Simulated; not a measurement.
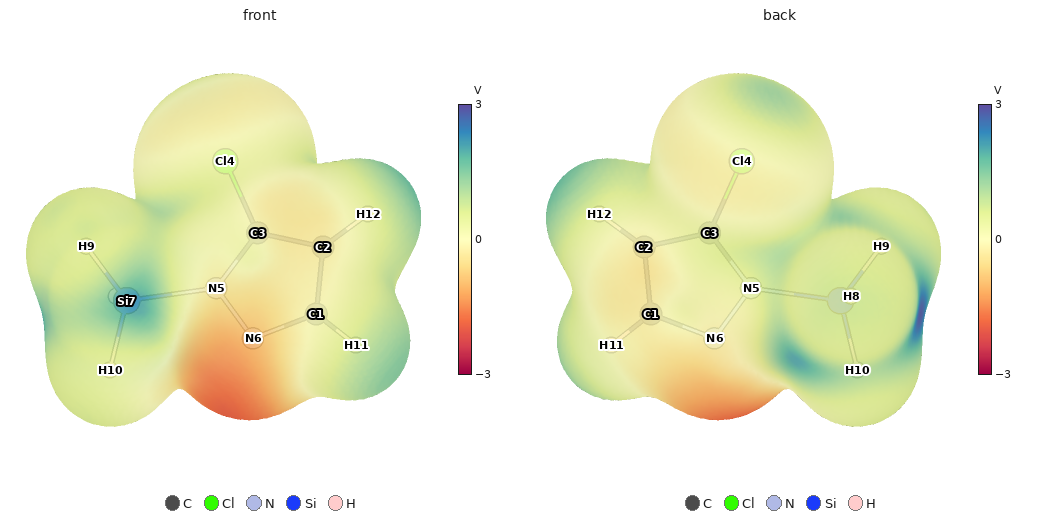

Figure 1: C$_{3}$H$_{5}$ClN$_{2}$Si (SMILES [SiH3]n1nccc1Cl). The molecular electrostatic potential painted on the density surface at 0.004 e/bohr³, seen from the front and from behind; red is negative and blue positive.

Geometry: B3LYP-D3(BJ)/def2-SVP.

These are results of an electronic-structure code, isolated molecule in a Gaussian basis; Kohn-Sham density functional theory, functional PBE0, not measurements.

Input

```
crystal:
  periodic: [false, false, false]
  atoms:
    - symbol: C
      position_ang: [-0.970778, 0.400897, -1.437553]
    - symbol: C
      position_ang: [0.213223, 0.507808, -0.661261]
    - symbol: C
      position_ang: [-0.252532, 0.905231, 0.574993]
    - symbol: Cl
      position_ang: [0.590595, 1.241231, 2.038973]
    - symbol: "N"
      position_ang: [-1.614311, 1.018724, 0.511683]
    - symbol: "N"
      position_ang: [-2.055524, 0.704556, -0.739952]
    - symbol: Si
      position_ang: [-2.783207, 1.497040, 1.786401]
    - symbol: H
      position_ang: [-2.454151, 2.868781, 2.252961]
    - symbol: H
      position_ang: [-2.680264, 0.541374, 2.919408]
    - symbol: H
      position_ang: [-4.112849, 1.441465, 1.141404]
    - symbol: H
      position_ang: [-1.062124, 0.111266, -2.484597]
    - symbol: H
      position_ang: [1.244581, 0.326053, -0.949104]
basis:
  gaussian:
    orbitals: def2-SVPD
output: {forces: true, orbitals: {seedname: orbitals}}
hamiltonian:
  xc: pbe0
```

Run with:

```sh
dft run input.yaml --threads 2 --pin off --max-ram 5220MiB --events-out events.jsonl --progress --plain --runs-dir runs
```

### Where is the surface potential most negative and most positive?

The most negative region (about −1.9 V) lies over N6, the most positive (about +2.5 V) over Si7. Cl4 shows a σ-hole: about +1.2 V at the tip opposite its bond, against about +0.1 V on its flanks. N6 is a likely acceptor of a hydrogen bond.

Run time: the run behind this (12 atoms in its input) took 9.9 s (wall time) on 2 threads of Arm Neoverse V2. The host was shared, so the time is rough. The program was a development build.
